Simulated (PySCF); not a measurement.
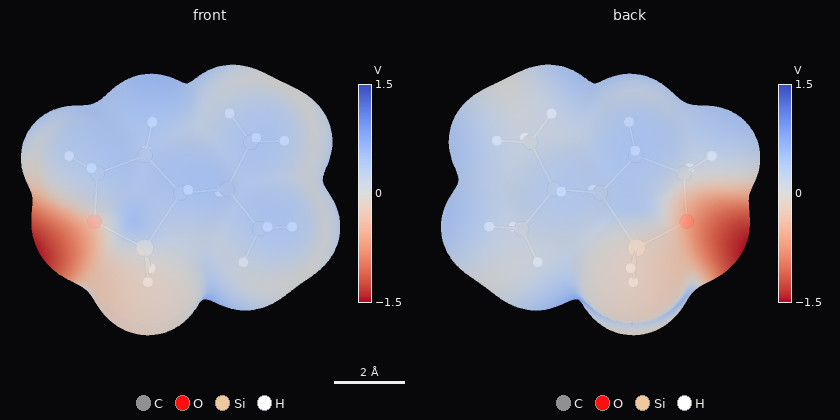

Figure. C6H14OSi. The electrostatic potential painted on the density surface at 0.001 e/bohr³, seen from the front and from behind; red is negative and blue positive.

Geometry: GFN2-xTB.

These are results of PBE0/pcSseg-1, SCF density, gas phase, non-relativistic (PySCF), not measurements.

Input file:

```
{"job": {"kind": "nmr", "xc": "PBE0", "basis": "pcSseg-1"}, "charge": 0, "multiplicity": 1}
C     -2.067681    -0.526979    -0.931638
C     -1.064863    -0.505401     0.219125
C     -1.730235     0.066436     1.471751
C      0.173916     0.299387    -0.173488
C      1.256912     0.325602     0.911878
C      2.572396     0.693390     0.227800
O      2.643050     0.051835    -1.025388
Si     1.191152    -0.344866    -1.660921
H     -2.401246     0.482989    -1.160570
H     -1.614631    -0.947844    -1.826098
H     -2.939032    -1.123272    -0.669007
H     -0.757396    -1.536273     0.430512
H     -1.997562     1.109701     1.312708
H     -1.065415     0.007421     2.329881
H     -2.637435    -0.486595     1.707566
H     -0.143966     1.329971    -0.368650
H      1.353885    -0.674128     1.341797
H      1.040401     1.030177     1.715355
H      2.632459     1.775998     0.066182
H      3.441451     0.381909     0.814002
H      1.143397    -1.792605    -1.840566
H      0.960035     0.402534    -2.893079
```

Run with:

```sh
OMP_NUM_THREADS=1 python probes_run.py task.json out
```

### Where is the surface potential most negative and most positive?

The most negative region (about −1.4 V, or −32 kcal/mol for a unit charge) lies over O7, the most positive (about +0.7 V, or +16 kcal/mol for a unit charge) over Si8 and H10. O7 is a likely acceptor of a hydrogen bond.

### How polar is the molecule by this calculation?

Its dipole moment is 1.83 D.

The PBE0/pcSseg-1 NMR shielding run behind this (22 atoms in its input) took 1.7 min (wall time) on one thread of Arm Neoverse N1, with a peak memory of 0.92 GiB. The host was shared with other jobs, which can slow a run.
